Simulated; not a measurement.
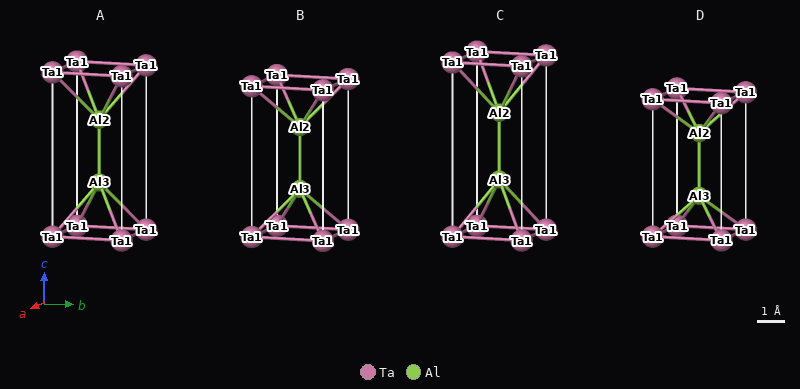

4 geometries from one relaxation of a crystal of TaAl$_{2}$ (a generated structure, set up in P4/mmm) (coarse preliminary run), in shuffled order. A ball-and-stick model of the cell of the calculation, seen slightly off an axis.

Method: DFT PBE, scalar-relativistic, plane waves, PAW. (plane-wave cutoff 420 eV; k-point mesh 6 × 6 × 4; occupations gaussian; smearing width 0.1 eV; no spin polarisation; cell and atoms relaxed; force threshold 0.04 eV/Å; at most 70 steps)

Q: Put them in the order of the run, from the start to the converged end.

A: D, B, A, C. They are steps 0, 2, 4, 10, at +1287 meV per atom, +336 meV per atom, +66.5 meV per atom relative to the last. The largest moves relative to the cell, 0.25 Å, are those of Al2 and Al3. Al2 goes along −c. Ta stays in place. The drawn cell changes as follows: a = b 2.808 → 2.819 Å (+0.4 %), c 5.349 → 6.785 Å (+26.8 %); the volume changes by +27.8 %. Near-neighbour distances that change, for instance: Ta1–Al2 2.459 → 2.888 Å, Al2–Al3 2.446 → 2.605 Å, Ta1–Ta1 2.808 → 2.819 Å, Al2–Al2 2.808 → 2.819 Å. The space group stays P4/mmm (No. 123). Over 8 accepted moves (10 points after the start) the energy falls by 1287 meV per atom. Largest force component: 4.5 eV/Å at the start, 0.014 eV/Å at the end. The pressure goes from 67.48 to −0.03 GPa. The SCF was repeated twice at an unchanged geometry on a basis and grid sized afresh for the cell, which shifted the energy by 14.9 meV per atom at most.

Limits of the set-up: the k-point mesh may be coarse for a cell with partly filled bands.

Run time: the PBE cell relaxation behind this (3 atoms in its input) took 19 s (wall time) on one thread of Intel Xeon Platinum 8375C (Ice Lake), with a peak memory of 0.35 GiB. Command: `dft run input.yaml --threads 1 --pin off --max-ram 2560MiB --backend cpu --events-out ev --progress --plain --runs-dir out`. The host was shared, and the program was a development build.
